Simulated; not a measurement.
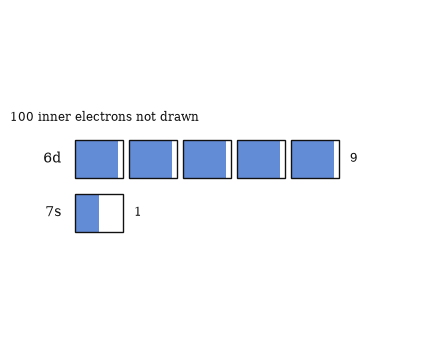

Figure 1. The outer shells as the input fills them: a box for each of the 2l + 1 orbitals, shaded by the share of the shell that is filled, with the electron count at the right.

# Run report: Ds, atomic calculation

System: atomic darmstadtium (Ds) in the configuration [Rn] 5f14 6d9 7s1 (6d3/2: 4, 6d5/2: 5).
Method: Dirac Kohn-Sham, PBE, spin-unpolarised, spherical densities, finite nucleus (the in-house radial solver).

## Input
```
Z 110
configuration [Rn] 5f14 6d9 7s1
relativity Dirac
functional pbe,pbe
spin unpolarised
j_filling energy
nucleus finite rms 6.0522 fm
c 137.035999084
mesh_step 0.012
max_iterations 86
```

Energies in input and log are in hartree, lengths in bohr (the nuclear radius in fm).

Launched within a batch (the task file carries these settings):
```bash
python <driver script> task.json out
```

## Output
```
1s1/2   1   2.0000       -6695.39713103
2s1/2   1   2.0000       -1347.92114585
2p1/2   1   2.0000       -1312.73383276
2p3/2   1   4.0000        -953.16473110
3s1/2   1   2.0000        -358.95964236
3p1/2   1   2.0000        -341.68323796
3p3/2   1   4.0000        -255.13904372
3d3/2   1   4.0000        -227.87973301
3d5/2   1   6.0000        -212.74464953
4s1/2   1   2.0000        -101.16298064
4p1/2   1   2.0000         -92.73494243
4p3/2   1   4.0000         -68.27274434
4d3/2   1   4.0000         -55.09543336
4d5/2   1   6.0000         -51.06588602
4f5/2   1   6.0000         -33.75146308
4f7/2   1   8.0000         -32.57549724
5s1/2   1   2.0000         -25.50339496
5p1/2   1   2.0000         -21.77682213
5p3/2   1   4.0000         -14.89348116
5d3/2   1   4.0000          -9.45051919
5d5/2   1   6.0000          -8.46534355
5f5/2   1   6.0000          -2.12167383
5f7/2   1   8.0000          -1.92486761
6s1/2   1   2.0000          -4.29471154
6p1/2   1   2.0000          -3.00019873
6p3/2   1   4.0000          -1.66062492
6d3/2   1   4.0000          -0.26490581
6d5/2   1   5.0000          -0.17685305
7s1/2   1   1.0000          -0.29337303
Etot -45061.944263786005
Ekin 63027.10219633788
Encl -123602.75946754377
Eh 16191.32817297727
Exc -677.6151655573842
err 2.1059692605084885e-09
it 15
```

## Outcome

| quantity | value |
| --- | --- |
| outcome | converged |
| total energy | −45061.9443 hartree |
| kinetic energy | 63027.1022 hartree |
| electron–nucleus energy | −123602.7595 hartree |
| Hartree energy | 16191.3282 hartree |
| exchange–correlation energy | −677.615166 hartree |
| radius at density 0.001 e/bohr³ | 4.45 bohr |
| SCF iterations | 15 |
| hardware | 1 thread of Arm Neoverse V1, 23 GiB of memory available, shared host |

## What is odd here

A numerical setting was moved from its usual value: mesh step h = 0.012. The program ran to the end, and its total energy equals that of the same run with the usual input (−45061.94426 hartree) within 10⁻⁵ hartree, so the oddity leaves no trace in it.

Cost: of two timed runs behind this, the shorter took 0.16 s of wall time and the longer 0.22 s, on one thread of Arm Neoverse V1. The machines were shared, so the times are rough.
